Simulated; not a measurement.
**C₃HAl (SMILES [CH]1[c]2[Al+][c]21) (charge +1, doublet): density, localisation and related maps**

Input file:

```
crystal:
  periodic: [false, false, false]
  atoms:
    - {symbol: C, position_ang: [0.131654, -0.652862, 0.153219]}
    - {symbol: C, position_ang: [0.119034, 0.669957, 0.480396]}
    - {symbol: C, position_ang: [-0.561808, 0.399041, -0.668566]}
    - {symbol: Al, position_ang: [-0.744492, -1.389607, -1.427221]}
    - {symbol: H, position_ang: [0.440613, 1.436962, 1.190791]}
basis:
  gaussian: {orbitals: def2-TZVPD}
total_charge: 1
magnetization: {spin_polarized: true, initial_magnetization: 1}
hamiltonian: {xc: {name: PBE0}}
output: {forces: true, orbitals: {seedname: orbitals}}
```

Run with:

```sh
dft run input.yaml --threads 1 --pin off --max-ram 2610MiB --events-out events.jsonl --progress --plain --runs-dir runs
```

Geometry: B3LYP-D3(BJ)/def2-SVP.

Method: isolated molecule in a Gaussian basis; Kohn-Sham density functional theory, functional PBE0.

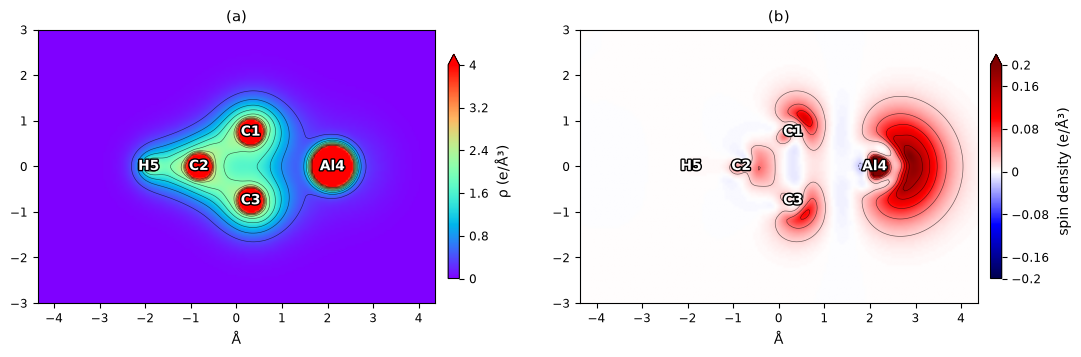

Figure 1. (a) electron density; (b) spin density on the molecular plane.

Question: What do the fields say about this system?

Answer: The section cuts through C, Al and H sites. C–C (1.36 Å): ρ at the midpoint is about 2.1 e/Å³. C–Al (1.95 Å): ρ at the midpoint is about 0.64 e/Å³. C–H (1.09 Å): the density is about 2.1 e/Å³ at the midpoint. C–C (1.50 Å): ρ is about 1.7 e/Å³ halfway. The unpaired spin (1 electron) lies mostly on Al4 (about 0.9), in electrons by Hirshfeld's partition.

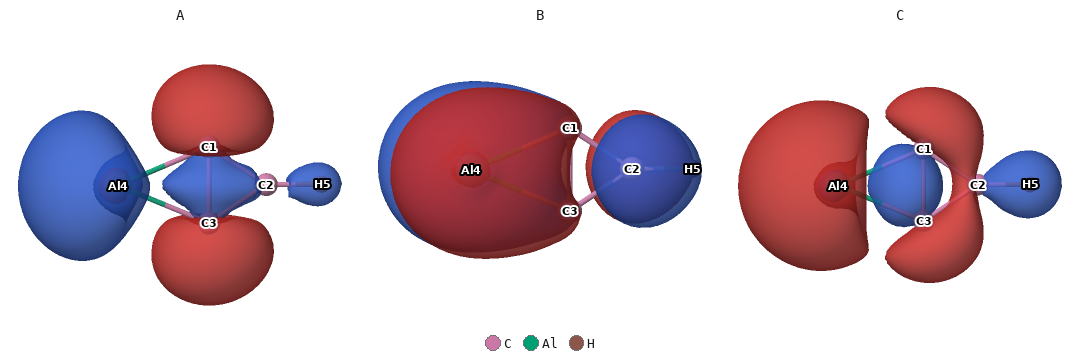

Figure 2. Three frontier orbitals at ±0.08 Å⁻³ᐟ² (red and blue are the two phases), in no order.

Question: Order the three orbitals by energy and name them. All are α orbitals.

Answer: C is the HOMO−1 (α) (−14.00 eV). Its weight (Hirshfeld) is mainly on Al4 (about 60 %), C1 (about 15 %), C3 (about 15 %) and C2 (about 5 %); it is symmetric in the molecular plane (an in-plane orbital: σ, lone-pair or in-plane π type). A is the HOMO (α) (−13.35 eV). It lies mainly on Al4 (about 35 %), C1 (about 30 %) and C3 (about 30 %); it is symmetric in the molecular plane (an in-plane orbital: σ, lone-pair or in-plane π type). B is the LUMO (α) (−8.48 eV). Its weight (Hirshfeld) is mainly on Al4 (about 60 %), C2 (about 20 %), C1 (about 10 %) and C3 (about 10 %); it changes sign across the molecular plane (π type); π-bonding across C1–C3; π-antibonding (a node) across C1–C2 and C2–C3.

Question: What is the gap between the highest occupied and lowest empty α orbitals?

Answer: 4.87 eV between the orbital energies.

Timing: the run behind this (5 atoms in its input) took 25 s (wall time) on one thread of AMD EPYC (Zen 3). The host was shared, so the time is rough. The program was a development build.
